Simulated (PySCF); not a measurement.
## Run report: CH4B3Cl2F, core-level calculation

- system: CH4B3Cl2F, SMILES FBBCB(Cl)Cl
- method: delta-SCF UKS B3LYP, pcX-2 on the ionised atom, pcseg-1 elsewhere, spin-free X2C (PySCF 2.14.0)

The run did not end well. Figures and captions count atoms from 1; the log counts them from 0 in places.

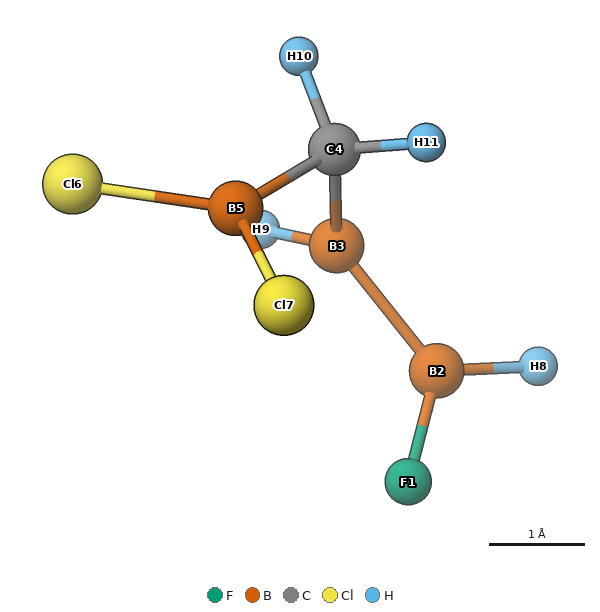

**Figure 1.** The input geometry (ball-and-stick view, seen at a tilt; atoms are numbered from 1 in the order of the input). Bond lengths as drawn: B–B 1.69 Å, B–C 1.56 to 1.57 Å, B–Cl 1.75 Å, B–F 1.33 Å, B–H 1.21 to 1.22 Å and C–H 1.10 Å.

### Input file
```
{"job": {"kind": "xps", "xc": "B3LYP"}, "charge": 0, "multiplicity": 1}
F      1.708422    -1.308944    -1.514806
B      1.857926    -0.597697    -0.402965
B      0.731894     0.581914     0.052398
C     -0.562394     0.273114     0.884548
B     -1.639763    -0.019502    -0.210348
Cl    -2.484593     1.289511    -1.013225
Cl    -1.991731    -1.659951    -0.716187
H      2.857016    -0.844925     0.251086
H      0.911974     1.730681    -0.296378
H     -0.883025     1.158129     1.455361
H     -0.460244    -0.618726     1.519981
```

The first line tells a small driver script what to run in PySCF; the rest is the geometry in Å.

Hardware: 1 CPU thread, shared host.

Launch command:
```bash
OMP_NUM_THREADS=1 python <driver script> task.json out
```

### Log
```
ground state, core basis on atom 0 (F), 157 functions
  cycle   1  E = -1138.01451521  |g| = 6.10e-01
  cycle   2  E = -1137.92338222  |g| = 9.86e-01
  cycle   3  E = -1138.08686834  |g| = 1.08e-01
  cycle   4  E = -1138.08911388  |g| = 2.95e-02
  cycle   5  E = -1138.08929657  |g| = 7.57e-03
  cycle   6  E = -1138.08931541  |g| = 1.69e-03
  cycle   7  E = -1138.08931569  |g| = 6.60e-04
  cycle   8  E = -1138.08931422  |g| = 1.22e-04
  E(ground) = -1138.08931355 Eh
hole in F 1s of atom 0
  cycle   1  E = -1111.73005450  |g| = 2.60e+00
  cycle   2  E = -1111.80001614  |g| = 2.06e+00
[... 282 cycles left out ...]
  cycle   9  E = -1034.34223778  |g| = 4.77e-04
  E(ion) = -1034.34228003 Eh   <S^2> = 0.7511   hole on atom = 1.000   binding energy = 2826.770 eV
hole in Cl 2p of atom 5
  cycle   1  E = -1130.16243171  |g| = 1.66e+00
  cycle   2  E = -1130.19527387  |g| = 1.22e+00
  cycle   3  E = -1130.58125311  |g| = 2.55e-01
  cycle   4  E = -1130.61131760  |g| = 1.37e-01
  cycle   5  E = -1130.62187799  |g| = 3.47e-02
  cycle   6  E = -1130.62243456  |g| = 7.84e-03
  cycle   7  E = -1130.62246383  |g| = 1.68e-03
  cycle   8  E = -1130.62246527  |g| = 6.88e-04
  cycle   9  E = -1130.62246482  |g| = 1.34e-04
  E(ion) = -1130.62245380 Eh   <S^2> = 0.7519   hole on atom = 1.001   binding energy = 206.854 eV
  2p3/2 = 206.215 eV   2p1/2 = 207.865 eV
```

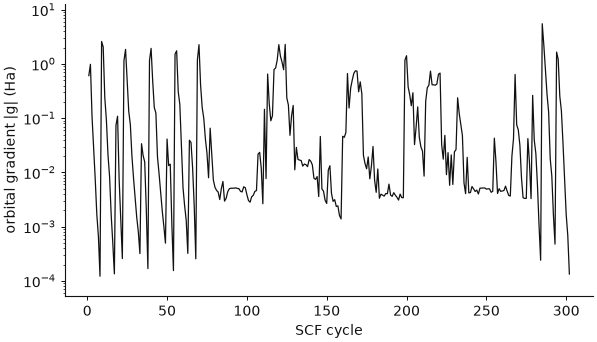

**Figure 2.** Convergence of the self-consistent field: orbital gradient |g| against the SCF cycle. All cycles printed in the log are drawn one after another.

### What the run reported

```csv
quantity,value
outcome,not converged
wall time,2.1 min
peak memory,0.64 GiB
```

### Diagnosis

The run did not converge. At least one of its steps failed, so the values that rest on that step are not results. Checks after the run noted: B1s on atom 4: valence filled by overlap, may be an excited ion; B1s on atom 4: not converged or hole moved.

Hardware used: one thread of Arm Neoverse V2. The machine was shared with other jobs.
